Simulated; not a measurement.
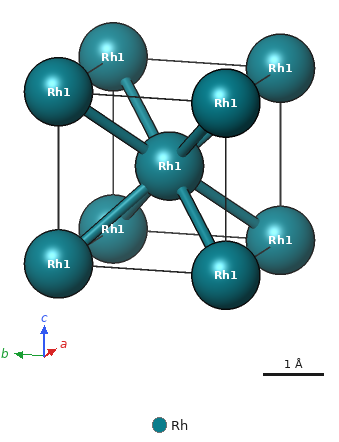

*The structure as given in the input (ball-and-stick view of the cell 2 times as large as that of the calculation, set on its symmetry axes, seen at an oblique angle; atoms are numbered from 1 in the order of the input). An atom can appear more than once, as a periodic image.*

Near neighbours in the periodic cell (some may lie outside the picture): Rh has 8 Rh at 2.58 Å.

**Geometry relaxation, with input and output: Rh**

- system: Rh (Im-3m, 1 atom in the cell)
- method: DFT, LDA, PAW with the program's default frozen-core files, scalar-relativistic, no spin polarisation

The structure was built on a prototype by a generator; it need not be a known phase. It belongs to a series of runs on one base structure; here: bulk cell relaxed. Figures and captions count atoms from 1; the log counts them from 0 in places.

The input:
```yaml
crystal:
  lattice:
    - [-1.4897824105, 1.4897824105, 1.4897824105]
    - [1.4897824105, -1.4897824105, 1.4897824105]
    - [1.4897824105, 1.4897824105, -1.4897824105]
  atoms:
    - { symbol: Rh, position: [0.0, 0.0, 0.0] }
kpoints:
  mp_grid: { grid: [20, 20, 20] }
scf:
  occupations: { method: fermi_dirac, width: 0.05 }
hamiltonian:
  xc: lda
  pseudopotentials: { kind: paw }
output:
  forces: true
  stress: true
  write_density: true
  write_potential: true
  elf: true
  volumetric_format: npy
relax:
  f_tol: 0.005
  max_steps: 40
  cell: {}
```

Hardware: 1 thread of Intel Xeon (Sapphire Rapids), 32 GiB of memory available, shared host.

Launch command:
```bash
dft run input.yaml --threads 1 --pin off --max-ram 3584MiB --backend cpu --events-out ev --progress --plain --runs-dir out
```

The program's output:
```
Engine: dft, x86_64-unknown-linux-gnu
Pseudopotentials: kind: paw
Pseudopotential: Rh, paw, valence charge 17, recommended cutoff 420 eV (normal), Rh.paw
Functional definition: SPW92
  exchange = slater_x
  correlation = pw_c
Crystal: 1 atoms, lattice volume = 13.226 Å³
Basis set: ecut = 420 eV, 249 PW (Γ)
Bands: 13, of which v1, the nominal top of the filled ones, is band 9 counted from 1 (8 counted from 0)
Symmetry: 48 space group operations
Space group: Im-3m (ITA 229), of the structure as read, at distance tolerance 2.4e-5 Å
k-points: 256 of 8000
Non-local potential: Rh, projectors of the file, l = 0: 3, l = 1: 2, l = 2: 2, l = 3: 1
PAW form: soft (Blöchl's): semilocal exchange-correlation on the pseudo side does not see the compensation charge
PAW frozen core: Rh, regenerated for the run's functional, and the local potential with it (the file was generated under x = pbe(κ = 0.804, μ = 0.2195149727645171), c = pbe(β = 0.06672455060314922))
PAW one-centre angular grid: Rh, 590 points (default); XC on 64 Gauss nodes
Initial density: superposition of atomic densities (neutral atoms: chi_scale 0, normalization atom), corrected by the library's trained network
Initial wavefunctions: pseudopotential atomic-orbital guess
Functional: x = slater, c = lda
SCF iter   1: F=—  HF=-6278.249547 eV  |F-HF|=—  |Δ(HF+E_count)|=         —  Δρ=1.09e-2  dr2=9.01e-3  ethr=1.77e-3  ⟨swp⟩=5.1  Hψ=18302  notcnv=0
preconditioner: auto → none  [metal: Δε(μ)=0.007 eV  Ē_g=14.310 eV  σ=0.050 eV  W_gap=0.03  n_scr=0 (ndim 8)  ℏωp=30.6 eV  f_vac=0.000  D(μ)=2.40/eV (n_scr^D=42)]
SCF iter   2: F=—  HF=-6278.247210 eV  |F-HF|=—  |Δ(HF+E_count)|=   2.34e-3  Δρ=4.84e-3  dr2=1.08e-3  ethr=5.30e-5  ⟨swp⟩=2.4  Hψ=7559  notcnv=0  defer=10
SCF iter   3: F=—  HF=-6278.246952 eV  |F-HF|=—  |Δ(HF+E_count)|=   2.58e-4  Δρ=2.43e-3  dr2=1.41e-4  ethr=6.34e-6  ⟨swp⟩=2.7  Hψ=5274  notcnv=0  defer=10
SCF iter   4: F=—  HF=-6278.246930 eV  |F-HF|=—  |Δ(HF+E_count)|=   2.12e-5  Δρ=1.48e-4  dr2=6.68e-7  ethr=8.31e-7  ⟨swp⟩=2.0  Hψ=3574  notcnv=0  defer=10
SCF iter   5: F=—  HF=-6278.246930 eV  |F-HF|=—  |Δ(HF+E_count)|=   2.05e-7  Δρ=5.02e-5  dr2=8.46e-8  ethr=3.93e-9  ⟨swp⟩=2.3  Hψ=4523  notcnv=0  defer=10
SCF iter   6: F=-6278.246930 eV  HF=-6278.246930 eV  |F-HF|=1.49e-10  |Δ(HF+E_count)|=   3.02e-8  Δρ=3.08e-6  dr2=2.51e-10  ethr=4.97e-10  ⟨swp⟩=5.1  Hψ=17523  notcnv=0
SCF 1 converged in 6 iterations: F = -6278.246930 eV  dr2 = 2.51e-10
  greatest PAW one-centre occupation: 1.000 electrons in one spin orbital (limit 2), on the Rh atom at site 0 (counted from 0), in its partial waves of l = 0
relax step   1: F+E_penalty+E_count = -6278.24693014 eV  Δ(F+E_penalty+E_count) = +0.000e0 eV  max|allowed force component| = 0.000e0 eV/Å  Δτ_max = 0.0000 Å  P = +8.365 GPa  Ω = 13.226 Å³  (6 SCF iters, dr2 threshold 1.00e-7 eV, accepted)
Crystal: 1 atoms, lattice volume = 13.841 Å³
Initial density: handed on by an earlier stage of this run
Initial wavefunctions: those handed on with the density
iter 1 solved again at ethr=7.10e-6 eV; its pass at ethr=3.10e-3 eV (dr2=1.21e-3 eV) is discarded
SCF iter   1: F=—  HF=-6278.252032 eV  |F-HF|=—  |Δ(HF+E_count)|=         —  Δρ=3.69e-3  dr2=1.56e-3  ethr=7.10e-6  ⟨swp⟩=1.0  Hψ=23098  notcnv=0
preconditioner: auto → none  [metal: Δε(μ)=0.005 eV  Ē_g=13.850 eV  σ=0.050 eV  W_gap=0.02  n_scr=0 (ndim 8)  ℏωp=29.9 eV  f_vac=0.000  D(μ)=2.53/eV (n_scr^D=42)]
SCF iter   2: F=—  HF=-6278.251666 eV  |F-HF|=—  |Δ(HF+E_count)|=   3.67e-4  Δρ=1.95e-3  dr2=2.12e-4  ethr=7.10e-6  ⟨swp⟩=2.1  Hψ=4611  notcnv=0
SCF iter   3: F=—  HF=-6278.251620 eV  |F-HF|=—  |Δ(HF+E_count)|=   4.62e-5  Δρ=7.80e-4  dr2=2.92e-5  ethr=1.24e-6  ⟨swp⟩=2.7  Hψ=5104  notcnv=0
SCF iter   4: F=—  HF=-6278.251619 eV  |F-HF|=—  |Δ(HF+E_count)|=   1.91e-7  Δρ=1.19e-4  dr2=5.45e-7  ethr=1.72e-7  ⟨swp⟩=1.0  Hψ=3328  notcnv=0
SCF iter   5: F=-6278.251620 eV  HF=-6278.251620 eV  |F-HF|=1.15e-9  |Δ(HF+E_count)|=   2.40e-7  Δρ=8.93e-6  dr2=2.11e-9  ethr=5.88e-10  ⟨swp⟩=7.0  Hψ=16713  notcnv=0
SCF 2 converged in 5 iterations: F = -6278.251620 eV  dr2 = 2.11e-9
relax step   2: F+E_penalty+E_count = -6278.25161956 eV  Δ(F+E_penalty+E_count) = -4.689e-3 eV  max|allowed force component| = 0.000e0 eV/Å  Δτ_max = 0.0000 Å  P = -5.140 GPa  Ω = 13.841 Å³  energy of the carried Pulay correction = -3.340e-4 eV  (5 SCF iters, dr2 threshold 1.00e-7 eV, accepted)
Crystal: 1 atoms, lattice volume = 13.600 Å³
iter 1 solved again at ethr=1.60e-6 eV; its pass at ethr=3.10e-3 eV (dr2=2.73e-4 eV) is discarded
SCF iter   1: F=—  HF=-6278.255950 eV  |F-HF|=—  |Δ(HF+E_count)|=         —  Δρ=1.46e-3  dr2=2.45e-4  ethr=1.60e-6  ⟨swp⟩=1.4  Hψ=22773  notcnv=0
preconditioner: auto → none  [metal: Δε(μ)=0.010 eV  Ē_g=14.019 eV  σ=0.050 eV  W_gap=0.05  n_scr=0 (ndim 8)  ℏωp=30.2 eV  f_vac=0.000  D(μ)=2.47/eV (n_scr^D=42)]
SCF iter   2: F=—  HF=-6278.255891 eV  |F-HF|=—  |Δ(HF+E_count)|=   5.90e-5  Δρ=7.55e-4  dr2=3.12e-5  ethr=1.44e-6  ⟨swp⟩=2.0  Hψ=4469  notcnv=0
SCF iter   3: F=—  HF=-6278.255884 eV  |F-HF|=—  |Δ(HF+E_count)|=   7.17e-6  Δρ=3.02e-4  dr2=4.19e-6  ethr=1.84e-7  ⟨swp⟩=2.9  Hψ=5322  notcnv=0
SCF iter   4: F=-6278.255884 eV  HF=-6278.255884 eV  |F-HF|=2.30e-8  |Δ(HF+E_count)|=   1.74e-7  Δρ=4.10e-5  dr2=5.90e-8  ethr=5.88e-10  ⟨swp⟩=6.4  Hψ=18192  notcnv=0
SCF 3 converged in 4 iterations: F = -6278.255884 eV  dr2 = 5.90e-8
relax step   3: F+E_penalty+E_count = -6278.25588410 eV  Δ(F+E_penalty+E_count) = -4.265e-3 eV  max|allowed force component| = 0.000e0 eV/Å  Δτ_max = 0.0000 Å  P = -0.284 GPa  Ω = 13.600 Å³  energy of the carried Pulay correction = -2.051e-4 eV  (4 SCF iters, dr2 threshold 1.00e-7 eV, accepted)
Crystal: 1 atoms, lattice volume = 13.587 Å³
iter 1 solved again at ethr=5.40e-9 eV; its pass at ethr=3.10e-3 eV (dr2=9.18e-7 eV) is discarded
SCF iter   1: F=—  HF=-6278.255903 eV  |F-HF|=—  |Δ(HF+E_count)|=         —  Δρ=1.09e-4  dr2=9.70e-7  ethr=5.40e-9  ⟨swp⟩=2.0  Hψ=21990  notcnv=0
preconditioner: auto → none  [metal: Δε(μ)=0.002 eV  Ē_g=14.034 eV  σ=0.050 eV  W_gap=0.01  n_scr=0 (ndim 8)  ℏωp=30.2 eV  f_vac=0.000  D(μ)=2.47/eV (n_scr^D=42)]
SCF iter   2: F=—  HF=-6278.255903 eV  |F-HF|=—  |Δ(HF+E_count)|=   1.46e-7  Δρ=5.94e-5  dr2=1.58e-7  ethr=5.40e-9  ⟨swp⟩=2.1  Hψ=4406  notcnv=0
SCF iter   3: F=-6278.255903 eV  HF=-6278.255903 eV  |F-HF|=5.06e-10  |Δ(HF+E_count)|=   7.63e-9  Δρ=2.18e-5  dr2=2.47e-8  ethr=5.88e-10  ⟨swp⟩=7.0  Hψ=16502  notcnv=0
SCF 4 converged in 3 iterations: F = -6278.255903 eV  dr2 = 2.47e-8
relax step   4: F+E_penalty+E_count = -6278.25590320 eV  Δ(F+E_penalty+E_count) = -1.909e-5 eV  max|allowed force component| = 0.000e0 eV/Å  Δτ_max = 0.0000 Å  P = +0.004 GPa  Ω = 13.587 Å³  energy of the carried Pulay correction = -1.978e-4 eV  (3 SCF iters, dr2 threshold 1.00e-7 eV, accepted)
Initial wavefunctions: pseudopotential atomic-orbital guess (no wavefunctions were taken with the density)
iter 1 solved again at ethr=1.19e-8 eV; its pass at ethr=3.10e-3 eV (dr2=2.02e-6 eV) is discarded
SCF iter   1: F=—  HF=-6278.256105 eV  |F-HF|=—  |Δ(HF+E_count)|=         —  Δρ=3.27e-4  dr2=3.54e-7  ethr=1.19e-8  ⟨swp⟩=3.1  Hψ=27915  notcnv=0
preconditioner: auto → none  [metal: Δε(μ)=0.001 eV  Ē_g=14.034 eV  σ=0.050 eV  W_gap=0.01  n_scr=0 (ndim 8)  ℏωp=30.2 eV  f_vac=0.000  D(μ)=2.47/eV (n_scr^D=42)]
SCF iter   2: F=—  HF=-6278.256109 eV  |F-HF|=—  |Δ(HF+E_count)|=   4.18e-6  Δρ=1.63e-4  dr2=8.38e-8  ethr=2.08e-9  ⟨swp⟩=1.0  Hψ=3328  notcnv=0
SCF iter   3: F=—  HF=-6278.256111 eV  |F-HF|=—  |Δ(HF+E_count)|=   1.40e-6  Δρ=8.63e-6  dr2=6.52e-9  ethr=4.93e-10  ⟨swp⟩=1.0  Hψ=3328  notcnv=0
SCF iter   4: F=—  HF=-6278.256111 eV  |F-HF|=—  |Δ(HF+E_count)|=   1.18e-9  Δρ=1.98e-6  dr2=5.58e-11  ethr=3.83e-11  ⟨swp⟩=2.3  Hψ=4857  notcnv=0
SCF iter   5: F=-6278.256111 eV  HF=-6278.256111 eV  |F-HF|=2.73e-12  |Δ(HF+E_count)|=  1.07e-10  Δρ=1.11e-7  dr2=3.10e-13  ethr=1.00e-12  ⟨swp⟩=5.0  Hψ=12057  notcnv=0
SCF 5 converged in 5 iterations: F = -6278.256111 eV  dr2 = 3.10e-13
relax step   5: F+E_penalty+E_count = -6278.25611058 eV  Δ(F+E_penalty+E_count) = -2.074e-4 eV  max|allowed force component| = 0.000e0 eV/Å  Δτ_max = 0.0000 Å  P = +0.016 GPa  Ω = 13.587 Å³  stress off target by 1.64e-2 GPa  SCF on the basis re-selected at this cell (its energy is not comparable with the rows above)  (5 SCF iters)
```

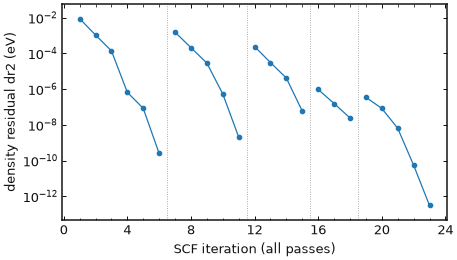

*Convergence of the self-consistent field: density residual dr2 against the SCF iteration. The dotted lines part the SCF passes of the relaxation: geometry steps, rejected trials and re-solves on a re-selected basis.*

The 5 passes take 3 to 6 iterations each, 23 in all.

```
basis re-selected at this cell: Δ(F+E_penalty+E_count) = -2.074e-4 eV, ΔP = +0.012 GPa vs the last step (what re-selecting the basis moved, of the pressure what is left beyond the Pulay correction that the steps carried, after the strain that the cell walked since its last selection, with what the two solves' SCF thresholds leave and, on support functions, any second-order correction that the steps lacked; it is no measure of the basis error at this ecutwfc). This SCF's stress stands 1.64e-2 GPa from its target on what of the cell is left free (relax.cell.stress_tol is 5.00e-2 GPa) and its largest allowed force component is 0.00e0 eV/Å (relax.f_tol is 5.00e-3 eV/Å): within both
SCF converged after 5 iterations
Free energy (F): -6278.256111 eV
Harris-Foulkes:  -6278.256111 eV  (|F-HF|=2.73e-12)
Internal energy: -6278.236364 eV  (E = F + TS)
E sigma→0 (E₀):  -6278.246237 eV
Entropy (-TS):   -0.019746 eV (-19.746 meV/atom)
Fermi energy:    22.230244 eV
--- Per-component energies (eV) ---
  E_band       = -82.760462
  E_kinetic    = 574.780224
  E_local      = -1556.717004  (includes V_loc(G=0)·N_el)
  E_nonlocal   = 361.556542
  E_hartree    = 545.418790
  E_xc         = -220.763612
  E_vxc        = -278.356360  (∫ρ·V_xc dr)
  E_paw        = -3464.400972  (= ΣΔE_a)
  E_vpaw       = -274.862223  (= ΣTr[D̂ρ^β])
  E_aug_tail   = 0.000759  (compensation charges beyond the density's cutoff)
  E_ewald      = -2518.733573
  E_core_change = 0.622482  (= ΣΔE_core)
  E_smearing   = -0.019746  (= −TS)
  E_closure    = -0.000000  (closes the sum)
  Σ components = -6278.256111   (vs F -6278.256111, Δ=0.00e0)
--- Forces (eV/Å), atoms counted from 1 ---
  atom   1  Rh     0.00000000    -0.00000000    -0.00000000
  max |Σ_I F_I| component: 2.96e-31 eV/Å
--- Stress (GPa, compression-positive) ---
        0.016359       0.000000       0.000000
        0.000000       0.016359       0.000000
        0.000000       0.000000       0.016359
  P = ⅓ Tr σ = 0.0164 GPa (0.164 kbar)
--- Band table (eV; the first three rows and the last of 256) ---
  k-point 0: bands = ["-56.1961", "-23.7098", "-23.7098", "-23.7098", "14.2724", "19.1706", "19.1706", "19.1706", "21.7651", "21.7651", "40.4707", "40.4707", "40.4707"]
  k-point 1: bands = ["-56.1929", "-23.7299", "-23.7164", "-23.7099", "14.3810", "19.1255", "19.1702", "19.2589", "21.7065", "21.7681", "40.5207", "40.5448", "40.6264"]
  k-point 2: bands = ["-56.1837", "-23.7878", "-23.7355", "-23.7099", "14.6957", "18.9967", "19.1645", "19.5201", "21.5608", "21.7784", "40.6184", "40.6785", "41.0830"]
  k-point 255: bands = ["-55.9686", "-24.2747", "-24.2747", "-24.2747", "16.1217", "16.1217", "23.3919", "23.3919", "23.3919", "31.7481", "31.7481", "31.7481", "41.8598"]
--- Relaxed structure (4 steps of the walk, 4 accepted, 1 SCFs on fresh bases) ---
  F+E_penalty+E_count = -6278.25611058 eV   max|allowed force component| = 0.000e0 eV/Å   (the final SCF, on the basis selected at the relaxed cell)
  cell:  # Å, volume = 13.5866 Å³
    - [-1.5032019683468028, 1.5032019683468028, 1.5032019683468028]
    - [1.5032019683468028, -1.5032019683468028, 1.5032019683468028]
    - [1.5032019683468028, 1.5032019683468028, -1.5032019683468028]
  atoms:
    - { symbol: Rh, position: [0.0, 0.0, 0.0] }
```

File rho_z.tsv:
```
# z_ang	rho[e/angstrom^3]
# format = dft-planar-average/11
# lattice	-1.503201968	1.503201968	1.503201968
# lattice	1.503201968	-1.503201968	1.503201968
# lattice	1.503201968	1.503201968	-1.503201968
# sites	1
# site	45	0.000000000	0.000000000	0.000000000
0.000000	2.473835e0
0.144646	2.375040e0
0.289291	2.100587e0
0.433937	1.710959e0
0.578583	1.289960e0
0.723228	9.142303e-1
0.867874	6.306925e-1
1.012520	4.554954e-1
1.157165	3.723753e-1
1.301811	3.496152e-1
1.446457	3.723753e-1
1.591102	4.554954e-1
1.735748	6.306925e-1
1.880394	9.142303e-1
2.025039	1.289960e0
2.169685	1.710959e0
2.314331	2.100587e0
2.458977	2.375040e0
```

File v_z.tsv:
```
# z_ang	v_es[eV]	v_tot[eV]
# format = dft-planar-average/11
# xc	lda
# density_cutoff_ev	1680
# datasets	Rh=:simpson_from_first_knot:soft:shift=-1665270
# lattice	-1.503201968	1.503201968	1.503201968
# lattice	1.503201968	-1.503201968	1.503201968
# lattice	1.503201968	1.503201968	-1.503201968
# sites	1
# site	45	0.000000000	0.000000000	0.000000000
0.000000	-3.205876e0	-2.003658e1
0.144646	-2.479937e0	-1.915008e1
0.289291	-3.746165e-1	-1.658062e1
0.433937	2.901234e0	-1.258942e1
0.578583	7.001676e0	-7.606496e0
0.723228	1.143283e1	-2.232357e0
0.867874	1.557550e1	2.798264e0
1.012520	1.881321e1	6.759259e0
1.157165	2.074033e1	9.156413e0
1.301811	2.134005e1	9.918592e0
1.446457	2.074033e1	9.156413e0
1.591102	1.881321e1	6.759259e0
1.735748	1.557550e1	2.798264e0
1.880394	1.143283e1	-2.232357e0
2.025039	7.001676e0	-7.606496e0
2.169685	2.901234e0	-1.258942e1
2.314331	-3.746165e-1	-1.658062e1
2.458977	-2.479937e0	-1.915008e1
```

Trajectory as extended XYZ (Å, eV, eV/Å), 5 frames, from step=1 to step=5:
```
1
Lattice="-1.4898 1.4898 1.4898 1.4898 -1.4898 1.4898 1.4898 1.4898 -1.4898" Properties=species:S:1:pos:R:3:forces:R:3 step=1 energy=-6278.24693 pressure_GPa=8.37
Rh    0.0000    0.0000    0.0000    0.0000   0.0000   0.0000
1
Lattice="-1.5125 1.5125 1.5125 1.5125 -1.5125 1.5125 1.5125 1.5125 -1.5125" Properties=species:S:1:pos:R:3:forces:R:3 step=2 energy=-6278.25162 pressure_GPa=-5.14
Rh    0.0000    0.0000    0.0000    0.0000   0.0000   0.0000
1
Lattice="-1.5037 1.5037 1.5037 1.5037 -1.5037 1.5037 1.5037 1.5037 -1.5037" Properties=species:S:1:pos:R:3:forces:R:3 step=3 energy=-6278.25588 pressure_GPa=-0.28
Rh    0.0000    0.0000    0.0000    0.0000   0.0000   0.0000
1
Lattice="-1.5032 1.5032 1.5032 1.5032 -1.5032 1.5032 1.5032 1.5032 -1.5032" Properties=species:S:1:pos:R:3:forces:R:3 step=4 energy=-6278.25590 pressure_GPa=0.00
Rh    0.0000    0.0000    0.0000    0.0000   0.0000   0.0000
1
Lattice="-1.5032 1.5032 1.5032 1.5032 -1.5032 1.5032 1.5032 1.5032 -1.5032" Properties=species:S:1:pos:R:3:forces:R:3 step=5 energy=-6278.25611 pressure_GPa=0.02
Rh    0.0000    0.0000    0.0000    0.0000   0.0000   0.0000
```

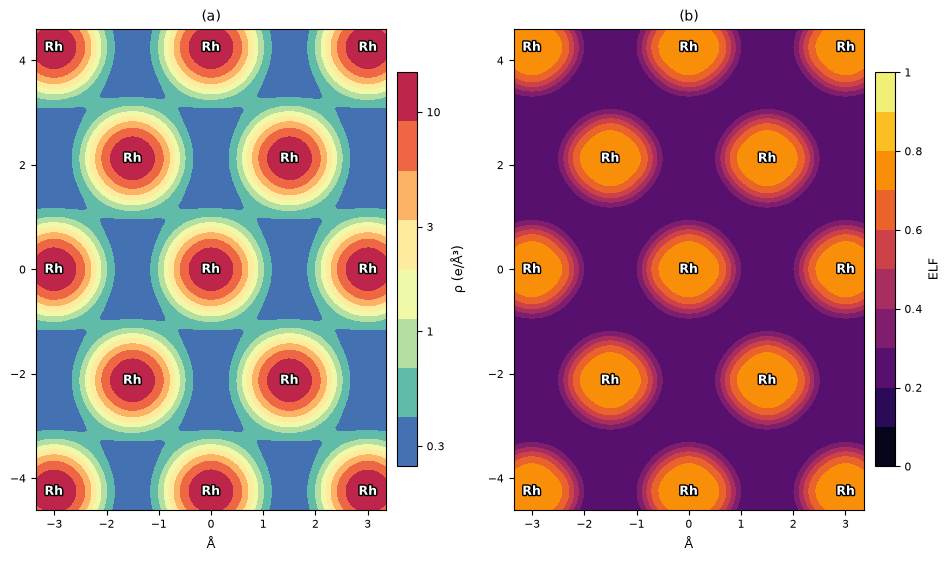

*(a) valence pseudo-density; (b) electron localisation function on the (101̄) plane of the conventional cell.*

The section cuts through Rh sites. Rh–Rh (2.60 Å): ρ is about 0.41 e/Å³ halfway; the ELF is about 0.25 at the midpoint (no shared electron pair). Away from the nuclei the density in this plane falls to 0.24 e/Å³ at its lowest. The strong features right at Rh lie inside the PAW spheres (semicore, d or f shells) and say nothing about bonding. Core electrons are frozen (PAW), so the fields are smoothed inside the atomic spheres.

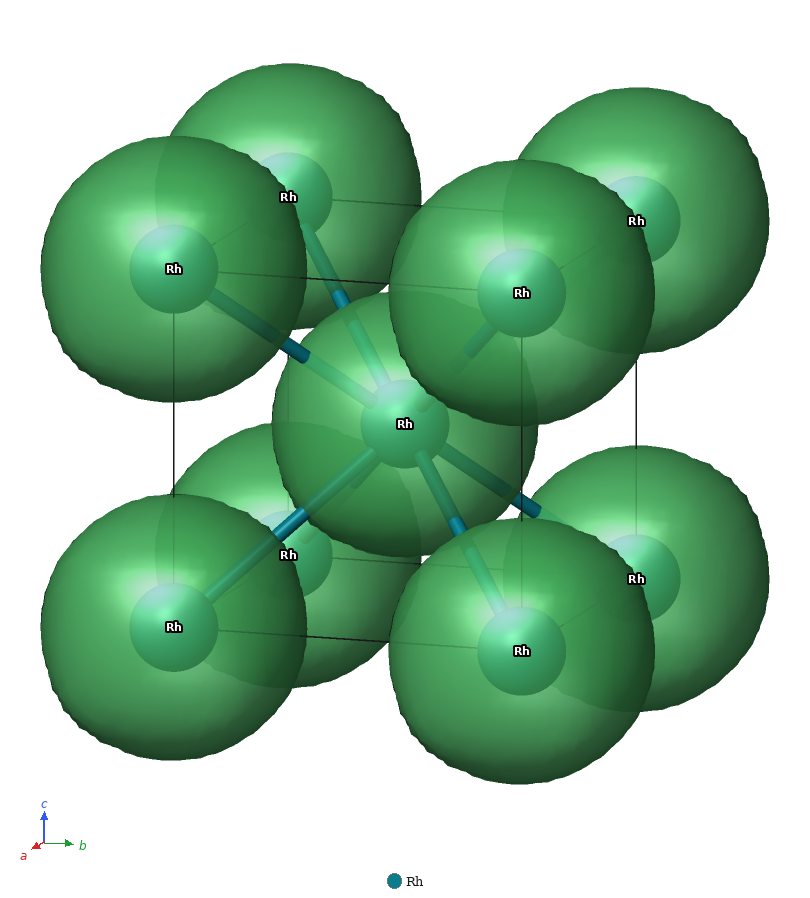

*Isosurface of the valence pseudo-density at 0.5 e/Å³ (green), seen slightly off an axis. Sticks mark near contacts. The outline is the cell set on symmetry axes.*

At this value the density breaks into separate islands; it holds about 85 % of the electrons treated as valence (semicore included). It is pinched off along the Rh–Rh (2.60 Å) contacts. On the grid the lowest density along these lines, outside the cores, is 0.41 e/Å³ (Rh–Rh, 2.60 Å).

Results in brief:

```json
{"quantity": "outcome", "value": "converged"}
{"quantity": "space group (tolerance 0.01 Å)", "value": "Im-3m (229)"}
{"quantity": "electrons treated", "value": "17"}
{"quantity": "free energy", "value": "−6278.2561 eV"}
{"quantity": "Fermi energy", "value": "22.230 eV"}
{"quantity": "pressure", "value": "0.02 GPa"}
{"quantity": "final volume", "value": "13.59 Å³"}
{"quantity": "largest force (length of the vector) at the end", "value": "under 0.001 eV/Å"}
{"quantity": "final cell", "value": "a = 2.604 Å, b = 2.604 Å, c = 2.604 Å, α = 109.47°, β = 109.47°, γ = 109.47°"}
{"quantity": "wall time", "value": "8.6 s"}
{"quantity": "peak memory", "value": "0.39 GiB"}
```
